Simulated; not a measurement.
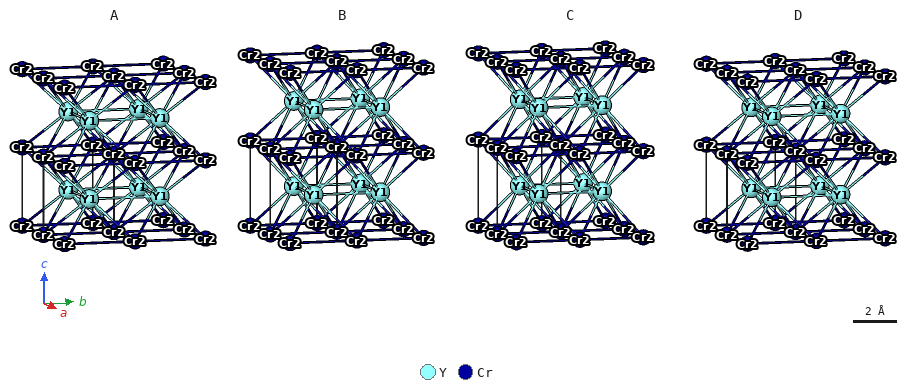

4 geometries from one relaxation of a crystal of YCr (built on the CuAu (L1_0)_123 type) (coarse preliminary run), in shuffled order. The picture is a ball-and-stick view of the cell of the calculation, repeated 2 × 2 × 2 with one cell outlined, seen slightly off an axis.

Case: CuAu (L1_0) type (P4/mmm, No. 123).

Level of theory: DFT PBE, scalar-relativistic, plane waves, PAW. (plane-wave cutoff 420 eV; k-point mesh 6 × 6 × 4; occupations gaussian; smearing width 0.1 eV; collinear spin; cell and atoms relaxed; force threshold 0.04 eV/Å; at most 70 steps)

Q: Put them in the order of the run, from the start to the converged end.

A: C, B, D, A. They are steps 0, 1, 2, 7, at +141 meV per atom, +49.8 meV per atom, +11.9 meV per atom relative to the last. No atom moves by more than 0.005 Å relative to the cell. The drawn cell changes as follows: a = b 3.131 → 3.476 Å (+11.0 %), c 4.104 → 3.729 Å (−9.1 %); the volume changes by +12.0 %. Some distances before and after: Cr2–Cr2 3.131 → 3.476 Å, Y1–Y1 3.131 → 3.476 Å, Y1–Cr2 3.019 → 3.085 Å. The space group stays P4/mmm (No. 123). After 5 accepted moves (7 points after the start) the energy has fallen by 141 meV per atom. All forces vanish by symmetry, so only the cell relaxes. The pressure goes from 7.43 to 0.14 GPa. The SCF was repeated twice at an unchanged geometry on a basis and grid sized afresh for the cell, which shifted the energy by 4.5 meV per atom at most.

Limits of the set-up: the k-point mesh is coarse for a cell with partly filled bands.

Time and hardware: the PBE cell relaxation behind this (2 atoms in its input) took 25 s of wall time on one thread of Arm Neoverse V2, with a peak memory of 0.34 GiB. Command: `dft run input.yaml --threads 1 --pin off --max-ram 2560MiB --backend cpu --events-out ev --progress --plain --runs-dir out`. The host was shared, and the program was a development build.
